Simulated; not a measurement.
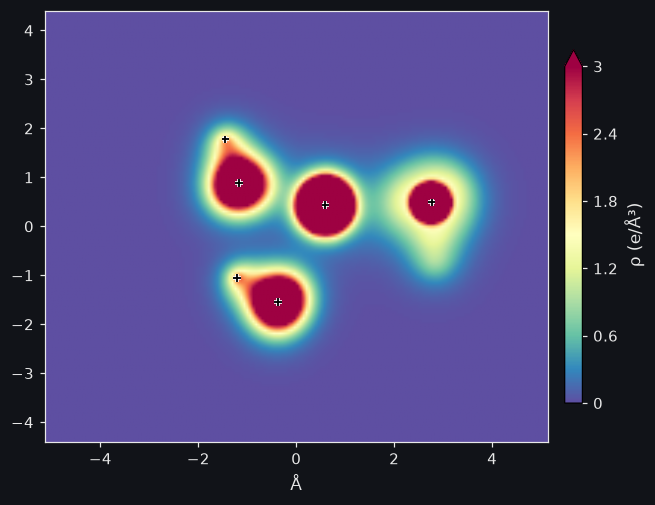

The total electron density on a plane through atoms (crosses mark nuclei in the plane).

These are results of RKS PBE0-D4/def2-TZVPP, not measurements.

Candidates:
A. H4O2SZn
B. GaH2N···C2H6
C. AlF2H3O3

> Which candidate gave the map?

Candidate A: H4O2SZn on the plane of atoms O2, Zn1 and S5, which holds Zn, O, S and H. Zn–O (1.82 Å): ρ at the midpoint is about 0.82 e/Å³. Zn–S (2.17 Å): ρ is about 0.68 e/Å³ halfway.

Timing: 3 timed runs behind this (PBE0-D4/def2-TZVPP) needed 1.9 to 2.9 s of wall time each, on 8 threads of AMD EPYC 7R43 or Intel Xeon Platinum 8259CL. Shared hosts; development build.
